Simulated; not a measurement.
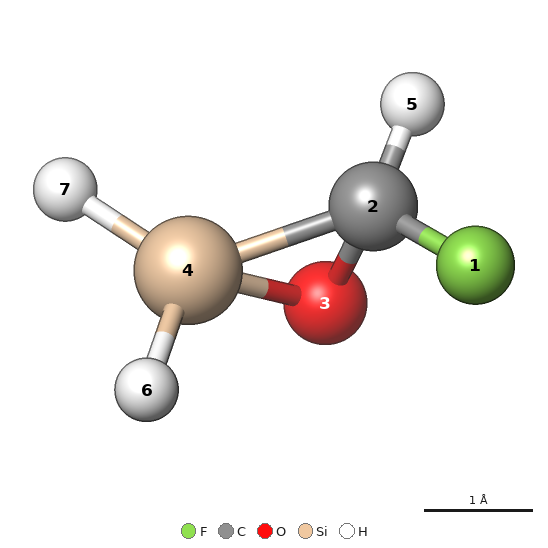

The atoms are numbered. The geometry was computed by an optimisation with PBE0-D4/def2-TZVP.

> Which bond is the longest?

C2–Si4, 1.819 Å.

> What is the dihedral angle F1–C2–O3–Si4?

114° in size, that is anticlinal.

The PBE0-D4/def2-TZVP relaxation behind this (7 atoms in its input) needed 21 s of wall time on 2 threads of Arm Neoverse V1. The host was shared, so the time is rough. The program was a development build.
